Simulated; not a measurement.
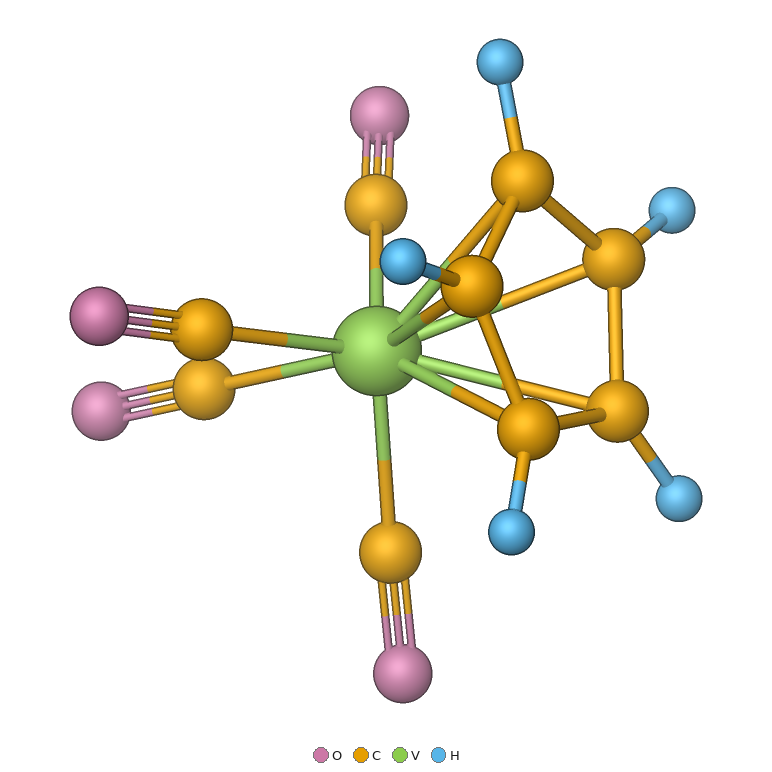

The picture shows the input geometry.

Input file:

```yaml
crystal:
  periodic: [false, false, false]
  atoms:
    - {symbol: O, position_ang: [2.165245, -2.380659, -0.434497]}
    - {symbol: C, position_ang: [1.273699, -1.691601, -0.230575]}
    - {symbol: V, position_ang: [-0.170497, -0.481309, 0.101684]}
    - {symbol: C, position_ang: [-0.803405, -2.272985, 0.452635]}
    - {symbol: O, position_ang: [-1.179108, -3.335067, 0.665457]}
    - {symbol: C, position_ang: [-1.686916, -0.801784, -1.019884]}
    - {symbol: O, position_ang: [-2.592568, -0.948685, -1.705087]}
    - {symbol: C, position_ang: [-0.677444, -0.568440, 1.945235]}
    - {symbol: O, position_ang: [-0.970711, -0.589031, 3.051862]}
    - {symbol: C, position_ang: [1.307747, 0.841080, -1.003456]}
    - {symbol: C, position_ang: [0.011482, 1.216107, -1.395028]}
    - {symbol: C, position_ang: [-0.677595, 1.702834, -0.243293]}
    - {symbol: C, position_ang: [0.216915, 1.630281, 0.846519]}
    - {symbol: C, position_ang: [1.441748, 1.086442, 0.395019]}
    - {symbol: H, position_ang: [2.076204, 0.453773, -1.654493]}
    - {symbol: H, position_ang: [-0.385316, 1.166881, -2.397180]}
    - {symbol: H, position_ang: [-1.682543, 2.093470, -0.219066]}
    - {symbol: H, position_ang: [0.004901, 1.949643, 1.855476]}
    - {symbol: H, position_ang: [2.328161, 0.929040, 0.988682]}
basis:
  gaussian: {orbitals: def2-SVP}
hamiltonian: {xc: {name: revPBE}}
md: {timestep: 1 fs, n_steps: 50, ensemble: nvt_langevin, temperature: 700, initial_velocities: maxwell_boltzmann, friction: 0.01, seed: 139}
```

Command:

```sh
dft run in.yaml --threads 4 --pin off --events-out ev --progress --plain --max-ram 66560MiB --backend cuda --devices 0, --max-vram 37GiB
```

Result (its end):

```
mean field -43267.52505199 eV, -1590.0522178787 hartree, gradient 2.2e-5 eV, S^2 0.000000; 1 other end points of the search recorded, 0 dependent functions left out
the calculation of the forces begins
reference -43267.52514598 eV, -1590.0522213327 hartree; 57, 57 occupied and 181, 181 virtual orbitals, 2666 factors
md step    50: t =    50.00 fs  T =   469.7 K  F+E_penalty+E_count = -43267.52505199 eV  E_kin = 1.153541 eV  (43 SCF iters)
Total energy: -43267.52514598 eV, -1590.0522213327 hartree
Atom 0 at     2.430282    -2.199154    -0.210707 Å, force     0.028540    -0.238087    -0.167577 eV/Å
Atom 1 at     1.389757    -1.667595    -0.144509 Å, force     0.338152    -0.109279     0.241190 eV/Å
Atom 2 at    -0.165010    -0.610469     0.074576 Å, force    -0.302121     3.233953    -2.018877 eV/Å
Atom 3 at    -0.771383    -2.412336     0.369206 Å, force    -0.114334     1.315972    -0.167966 eV/Å
Atom 4 at    -1.269694    -3.438758     0.565693 Å, force    -0.190342    -1.332148     0.199822 eV/Å
Atom 5 at    -1.635527    -0.795346    -1.322342 Å, force     1.696161    -0.828732     1.942405 eV/Å
Atom 6 at    -2.372215    -1.131089    -2.137223 Å, force    -1.197053     0.063366    -1.194757 eV/Å
Atom 7 at    -0.594166    -0.668707     1.921758 Å, force    -0.107283    -1.503214    -0.275143 eV/Å
Atom 8 at    -0.792657    -0.981458     3.024374 Å, force    -0.215745     0.567571     0.989115 eV/Å
Atom 9 at     1.298138     0.910661    -1.032547 Å, force    -2.012439     1.264166     1.626395 eV/Å
Atom 10 at    -0.024204     1.283850    -1.479949 Å, force    -0.062929     0.350557    -0.543630 eV/Å
Atom 11 at    -0.784184     1.807875    -0.352767 Å, force    -0.122961     0.060157    -0.754842 eV/Å
Atom 12 at     0.059305     1.734439     0.786296 Å, force     0.095674    -0.335923     0.741929 eV/Å
Atom 13 at     1.354271     1.275434     0.410051 Å, force    -2.160969    -1.002609    -3.057645 eV/Å
Atom 14 at     2.043368     0.678611    -1.746284 Å, force     1.401583    -0.593158    -0.579630 eV/Å
Atom 15 at    -0.394953     1.382226    -2.557890 Å, force     0.600827    -0.391195     1.238025 eV/Å
Atom 16 at    -1.693035     2.430728    -0.510643 Å, force     0.038301    -0.729801     0.462636 eV/Å
Atom 17 at    -0.197335     1.857677     1.855981 Å, force    -0.105886     0.614454    -0.385301 eV/Å
Atom 18 at     2.119599     1.143321     1.083053 Å, force     2.392824    -0.406050     1.703850 eV/Å
Dipole moment:     0.087498     0.841783    -0.258503 e Å
```

The calculation finished and met its thresholds.

Time and hardware: the calculation behind this (19 atoms in its input) took 1.7 min on one NVIDIA H100 GPU, with 4 threads of AMD EPYC 7R13. The host and GPU were shared, and the program was a development build.
